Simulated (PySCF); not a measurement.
# CAM-B3LYP/def2-TZVPPD run of HNO (SMILES N=O)

What is the energy change on altering one bond length of HNO at CAM-B3LYP/def2-TZVPPD? Input form: a Python script.

Program for the calculation: PySCF 2.14.0.

5 further runs of the same task are left out: 5 set aside as unsound or not needed. Runs told in other sessions of the task aren't counted.

### 1 The structure to begin with

The species is HNO (3 atoms), meant as a singlet with charge 0. SMILES: `N=O`. Geometry: relaxed at GFN2-xTB.

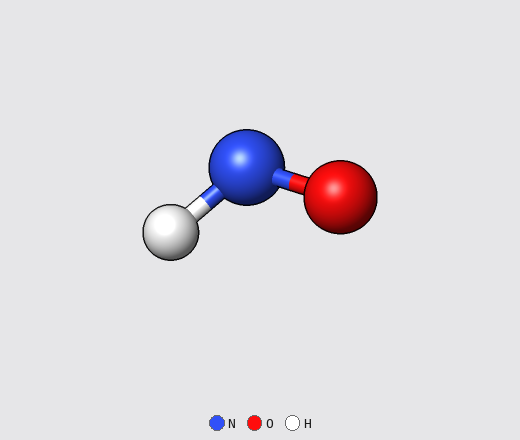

Viewed from a chosen angle; nitrogen blue, oxygen red, hydrogen white.

### 2 A single-point energy at CAM-B3LYP/def2-TZVPPD

calc.py reads:

```python
from pyscf import gto, dft

molecule = gto.M(
    atom='''
N     -0.275940     0.297220    -0.114780
O      0.768580     0.418030     0.466150
H     -0.492640    -0.715240    -0.351380
''',
    max_memory=1860,
    verbose=3,
    basis='def2-tzvppd',
    charge=0,
)

calc0 = dft.RKS(molecule)
calc0.xc = 'cam-b3lyp'
calc0.conv_tol = 1e-10
calc0.grids.level = 5
calc0.kernel()
if not calc0.converged:
    calc0 = calc0.newton().run(calc0.mo_coeff, calc0.mo_occ)

energy = calc0.e_tot
print(f'total energy: {energy:.8f} hartree')
```

Command:

```console
$ OMP_NUM_THREADS=1 python calc.py
```

The log of the run:

```text
converged SCF energy = -130.483091623132
total energy: -130.48309162 hartree
```

Wall time 11 s (1 thread of Arm Neoverse V1, shared host); peak memory 0.44 GiB.

### 3 The distorted shape at the same level

calc.py reads:

```python
from pyscf import gto, dft

mol = gto.M(
    atom='''
N     -0.398602     1.135638    -0.082772
O      1.575255     1.363936     1.015027
H     -0.930955    -1.351608    -0.664012
''',
    verbose=3,
    basis='def2-tzvppd',
    max_memory=1860,
    unit='bohr',
)

mf = dft.RKS(mol, xc='cam-b3lyp')
mf.conv_tol = 1e-10
mf.grids.level = 5
mf.kernel()
if not mf.converged:
    mf = mf.newton().run(mf.mo_coeff, mf.mo_occ)

energy = mf.e_tot
print('Final energy', energy)
```

Command:

```console
$ OMP_NUM_THREADS=1 python calc.py
```

The log of the run:

```text
converged SCF energy = -130.453030521323
Final energy -130.4530305213229
```

Wall time 11 s (1 thread of Arm Neoverse V1, shared host); peak memory 0.44 GiB.

### 4 Results

At CAM-B3LYP/def2-TZVPPD:

| quantity | value |
| --- | --- |
| first shape: total energy | -130.48309 Eh |
| first shape: dipole moment | 1.77 D |
| first shape: HOMO energy | -8.70 eV |
| first shape: LUMO energy | -1.64 eV |
| first shape: HOMO–LUMO gap | 7.06 eV |
| distorted shape: total energy | -130.45303 Eh |
| distorted shape: dipole moment | 1.00 D |
| distorted shape: HOMO energy | -8.74 eV |
| distorted shape: LUMO energy | -1.81 eV |
| distorted shape: HOMO–LUMO gap | 6.93 eV |
| energy change with the N1–H3 bond stretched from 1.062 to 1.381 Å | 0.818 eV |

**Reading.** With the N1–H3 bond stretched from 1.062 to 1.381 Å the energy rises by 0.82 eV (18.9 kcal/mol). The first shape isn't relaxed at this level, so the change isn't measured from a minimum. Mulliken charges (distorted shape) run from -0.18 on O2 to +0.11 on H3; in a basis this large or diffuse they mean little.
